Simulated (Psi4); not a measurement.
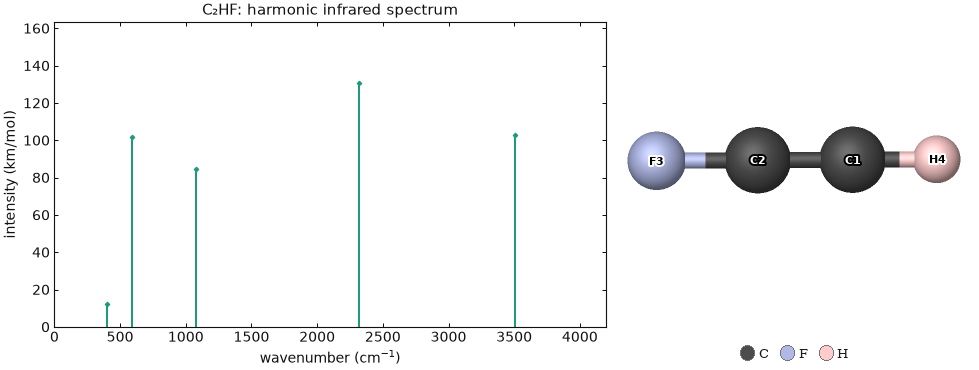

Infrared spectrum of C₂HF, SMILES C#CF. Unscaled harmonic wavenumbers and double-harmonic intensities, r2SCAN/6-311G(d,p) (dispersion D4) with Psi4, at a geometry relaxed at this level, isolated molecule. Modes within 2 cm⁻¹ of each other count as one line, with their intensities summed.

Which lines are the most intense?

2320.4 cm⁻¹ (130.6 km/mol), 3506.7 cm⁻¹ (103.0 km/mol) and 594.3 cm⁻¹ (101.6 km/mol).

List the modes.

```tsv
cm⁻¹	km/mol
397.2 (×2)	12.1
594.3 (×2)	101.6
1080.8	84.3
2320.4	130.6
3506.7	103.0
```

Time and hardware: the Psi4 run behind this (4 atoms in its input) took 94 s of wall time on one thread of Intel Xeon Platinum 8259CL (Skylake/Cascade Lake). The host was shared with other jobs.
